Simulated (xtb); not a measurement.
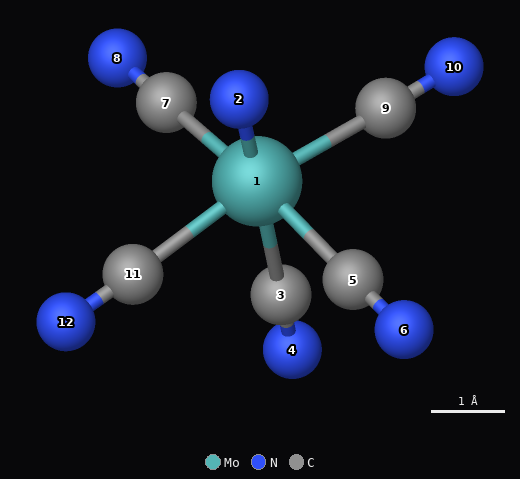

Figure 1. The structure (ball-and-stick view, seen at a tilt; atoms are numbered from 1 in the order of the input). Sticks mark near contacts. Bond lengths as drawn: C–Mo 2.19 to 2.42 Å, C–N 1.17 Å and Mo–N 1.75 Å.

# Frequency calculation, with input and output: C5MoN6 (charge −3) (part 1 of 2)

System: C5MoN6, charge −3, multiplicity 2.
Method: GFN1-xTB (xtb 6.7.1).

The geometry was optimised with GFN1-xTB.

### Input (start.xyz)
```
12

Mo     0.00200    -0.00264     0.51789
N      0.00779    -0.00805     2.26497
C     -0.01051    -0.00520    -1.89898
N     -0.01824    -0.00842    -3.06510
C      2.17590     0.01704     0.29532
N      3.34019     0.03229     0.22681
C     -2.17344    -0.00818     0.31116
N     -3.33822    -0.00732     0.24982
C     -0.00904     2.17256     0.30860
N     -0.01360     3.33738     0.24836
C      0.01472    -2.17740     0.30230
N      0.02244    -3.34208     0.23887
```

### File xcontrol
```
$chrg -3
$spin 1
$symmetry
   desy=0.001
$end
```

Machine: 1 thread of Intel Xeon @ 2.50GHz (Skylake/Cascade Lake), 189 GiB of memory available, shared host.

Launched with:
```bash
xtb start.xyz --input xcontrol --hess --gfn1 -P 1 | tee out.txt
```

### The program's output
```
* xtb version 6.7.1
   ID    Z sym.   atoms
    1   42 Mo     1
    2    7 N      2, 4, 6, 8, 10, 12
    3    6 C      3, 5, 7, 9, 11

           -------------------------------------------------
          |                Calculation Setup                |
           -------------------------------------------------

          program call               : xtb start.xyz --input xcontrol --hess --gfn1 -P 1
          coordinate file            : start.xyz
          omp threads                :                     1

########################################################################
[WARNING] Please study the warnings concerning your input carefully
-1- prog_main_parseArguments: The use of '--gfn1' is discouraged, please use '--gfn 1' next time
########################################################################

           -------------------------------------------------
          |                 G F N 1 - x T B                 |
           -------------------------------------------------

      * Hamiltonian:
        H0-scaling (s, p, d)           1.850000    2.250000    2.000000
        zeta-weighting                 0.000000
      * Dispersion:
        s8                             2.400000
        a1                             0.630000
        a2                             5.000000
        s9                             0.000000
      * Repulsion:
        kExp                           1.500000
        rExp                           1.000000
      * Coulomb:
        alpha                          2.000000
        third order                    atomic
        anisotropic                    false
      * Halogen bond correction:
        rad-scale                      1.300000
        damping                        0.440000

          ...................................................
          :                      SETUP                      :
          :.................................................:
          :  # basis functions                  54          :
          :  # atomic orbitals                  53          :
          :  # shells                           25          :
          :  # electrons                        59          :
          :  # halogen bonds                     0          :
          :  max. iterations                   250          :
          :  Hamiltonian                  GFN1-xTB          :
          :  restarted?                      false          :
          :  GBSA solvation                  false          :
          :  PC potential                    false          :
          :  electronic temp.          300.0000000     K    :
          :  accuracy                    1.0000000          :
          :  -> integral cutoff          0.2500000E+02      :
          :  -> integral neglect         0.1000000E-07      :
          :  -> SCF convergence          0.1000000E-05 Eh   :
          :  -> wf. convergence          0.2000000E-04 e    :
          :  Broyden damping             0.4000000          :
          :  net charge                         -3          :
          :  unpaired electrons                  1          :
          ...................................................

 iter      E             dE          RMSdq      gap      omega  full diag
   1    -32.1203540 -0.321204E+02  0.124E+01    2.29       0.0  T
   2    -32.0089614  0.111393E+00  0.940E+00    1.18       1.0  T
   3    -32.3674302 -0.358469E+00  0.484E+00    2.14       1.0  T
   4    -32.3887634 -0.213332E-01  0.242E+00    1.65       1.0  T
   5    -32.4383902 -0.496268E-01  0.505E-01    1.96       1.0  T
   6    -32.4407561 -0.236594E-02  0.838E-02    1.91       1.0  T
   7    -32.4408184 -0.622687E-04  0.594E-02    1.89       1.0  T
   8    -32.4408315 -0.131458E-04  0.345E-02    1.89       1.0  T
   9    -32.4408378 -0.627715E-05  0.114E-02    1.89       2.5  T
  10    -32.4408381 -0.289716E-06  0.522E-03    1.90       5.5  T
  11    -32.4408384 -0.253619E-06  0.202E-04    1.90     142.6  T
  12    -32.4408384 -0.357026E-09  0.130E-05    1.90    2222.2  T
  13    -32.4408384 -0.137135E-11  0.456E-06    1.90    6326.9  T

   *** convergence criteria satisfied after 13 iterations ***

         #    Occupation            Energy/Eh            Energy/eV
      -------------------------------------------------------------
         1        2.0000           -0.2986691              -8.1272
       ...           ...                  ...                  ...
        24        2.0000            0.0028764               0.0783
        25        2.0000            0.0063357               0.1724
        26        2.0000            0.0148498               0.4041
        27        2.0000            0.0422309               1.1492
        28        2.0000            0.0422535               1.1498
        29        2.0000            0.0683904               1.8610
        30        1.0000            0.0904567               2.4615 (HOMO)
        31                          0.1601362               4.3575 (LUMO)
        32                          0.1601513               4.3579
        33                          0.2066157               5.6223
        34                          0.2174549               5.9172
        35                          0.2174867               5.9181
       ...                                ...                  ...
        53                          1.5581382              42.3991
      -------------------------------------------------------------
                  HL-Gap            0.0696795 Eh            1.8961 eV
             Fermi-level            0.1023600 Eh            2.7854 eV

 SCC (total)                   0 d,  0 h,  0 min,  0.050 sec
 SCC setup                      ...        0 min,  0.000 sec (  0.446%)
 Dispersion                     ...        0 min,  0.000 sec (  0.214%)
 classical contributions        ...        0 min,  0.000 sec (  0.077%)
 integral evaluation            ...        0 min,  0.011 sec ( 21.462%)
 iterations                     ...        0 min,  0.016 sec ( 33.104%)
 molecular gradient             ...        0 min,  0.021 sec ( 43.318%)
 printout                       ...        0 min,  0.001 sec (  1.320%)

         :::::::::::::::::::::::::::::::::::::::::::::::::::::
         ::                     SUMMARY                     ::
         :::::::::::::::::::::::::::::::::::::::::::::::::::::
         :: total energy             -31.974602923613 Eh    ::
         :: gradient norm              0.000129764626 Eh/a0 ::
         :: HOMO-LUMO gap              1.896076662688 eV    ::
         ::.................................................::
         :: SCC energy               -32.440838361945 Eh    ::
         :: -> electrostatic           0.796336412947 Eh    ::
         :: repulsion energy           0.475295295142 Eh    ::
         :: dispersion energy         -0.009059856810 Eh    ::
         :: halogen bond corr.         0.000000000000 Eh    ::
         :: add. restraining           0.000000000000 Eh    ::
         :: total charge              -3.000000000000 e     ::
         :::::::::::::::::::::::::::::::::::::::::::::::::::::

           -------------------------------------------------
          |                Numerical Hessian                |
           -------------------------------------------------
step length          :   0.00500
SCC accuracy         :   0.30000
Hessian scale factor :   1.00000
frozen atoms in %    :   0.00000    0
RMS gradient         :   0.00013
estimated CPU  time      0.04 min

writing file <hessian>.

 projected vibrational frequencies (cm⁻¹)
eigval :       -0.00    -0.00    -0.00     0.00     0.00     0.00
eigval :       62.42    62.51    66.59    87.47    90.14    90.16
eigval :      100.99   160.63   170.79   170.87   245.71   245.75
eigval :      260.28   262.15   276.67   305.01   305.11   348.72
eigval :      348.81   352.15   367.50   371.95   372.02   384.56
eigval :      994.41  2170.09  2174.65  2174.72  2186.52  2205.84
           -------------------------------------------------
          |                Property Printout                |
           -------------------------------------------------

    * Orbital Energies and Occupations

         #    Occupation            Energy/Eh            Energy/eV
      -------------------------------------------------------------
         1        2.0000           -0.2986692              -8.1272
       ...           ...                  ...                  ...
        18        2.0000           -0.0425689              -1.1584
        19        2.0000           -0.0399370              -1.0867
        20        2.0000           -0.0350006              -0.9524
        21        2.0000           -0.0349945              -0.9522
        22        2.0000           -0.0278504              -0.7578
        23        2.0000            0.0028654               0.0780
        24        2.0000            0.0028764               0.0783
        25        2.0000            0.0063357               0.1724
        26        2.0000            0.0148498               0.4041
        27        2.0000            0.0422309               1.1492
        28        2.0000            0.0422535               1.1498
        29        2.0000            0.0683904               1.8610
        30        1.0000            0.0904567               2.4615 (HOMO)
        31                          0.1601362               4.3575 (LUMO)
        32                          0.1601513               4.3579
        33                          0.2066156               5.6223
        34                          0.2174549               5.9172
        35                          0.2174867               5.9181
        36                          0.2217052               6.0329
        37                          0.2321786               6.3179
        38                          0.2338433               6.3632
        39                          0.2338694               6.3639
        40                          0.2623918               7.1400
        41                          0.2624175               7.1407
       ...                                ...                  ...
        53                          1.5581382              42.3991
      -------------------------------------------------------------
                  HL-Gap            0.0696796 Eh            1.8961 eV
             Fermi-level            0.1023600 Eh            2.7854 eV

  Mulliken/CM5 charges         n(s)   n(p)   n(d)
     1Mo    0.08944  0.63733   0.677  1.309  3.925
     2N    -0.61784 -0.92899   1.716  3.902  0.000
     3C     0.00312  0.09194   1.313  2.684  0.000
     4N    -0.54218 -0.66087   1.693  3.849  0.000
     5C     0.06159  0.13093   1.256  2.682  0.000
     6N    -0.54474 -0.66580   1.689  3.856  0.000
     7C     0.06166  0.13099   1.256  2.682  0.000
     8N    -0.54475 -0.66581   1.689  3.856  0.000
     9C     0.06173  0.13107   1.256  2.682  0.000
    10N    -0.54466 -0.66573   1.689  3.856  0.000
    11C     0.06156  0.13091   1.256  2.682  0.000
    12N    -0.54492 -0.66597   1.689  3.856  0.000
```
